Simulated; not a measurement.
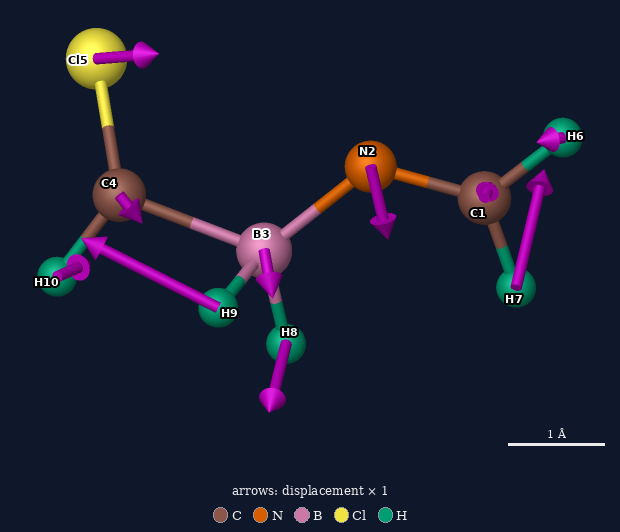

A relaxation of C₂H₅BClN. The starting structure is drawn; purple arrows show the displacements, at their true length. The two geometries are superimposed by the best rigid fit.

Style: ball-and-stick. Shown from a free direction.

The run was meant to prepare an end point of a later path (hydrogen shift) calculation, from a guessed geometry; whether the relaxed structure still is that end point isn't judged here.

Method: RKS B3LYP-D4/def2-SVP. (no spin polarisation; force threshold 0.02 eV/Å; at most 50 steps)

> Which element moves most?

Hydrogen: up to 1.62 Å, against 0.88 Å for chlorine.

> What did the optimiser do to the structure, and how much energy did it gain?

H9 moves most after the best rigid fit: 1.62 Å. By element the largest moves are H 1.62 Å, Cl 0.88 Å, N 0.86 Å, B 0.56 Å, C 0.39 Å. Among the contacts that change: B3–H9 1.170 → 2.222 Å, C4–H9 1.759 → 1.102 Å, N2–B3 1.514 → 1.358 Å, C4–Cl5 1.706 → 1.811 Å. New bonds form: C4–H9 (1.76 → 1.10 Å). Bonds break: B3–H9 (1.17 → 2.22 Å). Among the angles between lasting bonds that change: C1–N2–B3 121.4° → 178.0°, B3–C4–H10 104.1° → 110.0°, N2–B3–C4 117.5° → 122.5°. Among other motions, groups turn about B3–C4 by about 65°. Over 25 accepted moves (27 points after the start) the energy falls by 5.180 eV. Largest force component: 7.1 eV/Å at the start, 0.013 eV/Å at the end. The line search rejected the trial steps at points 22, 26 of the run, counted from 0.

Time and hardware: the B3LYP-D4/def2-SVP relaxation behind this (10 atoms in its input) took 77 s on 2 threads of Arm Neoverse V1, with a peak memory of 0.2 GiB. Launch command: `dft run input.yaml --threads 2 --pin off --max-ram 3072MiB --backend cpu --events-out ev --progress --plain --runs-dir out`. The host was shared, and the program was a development build.
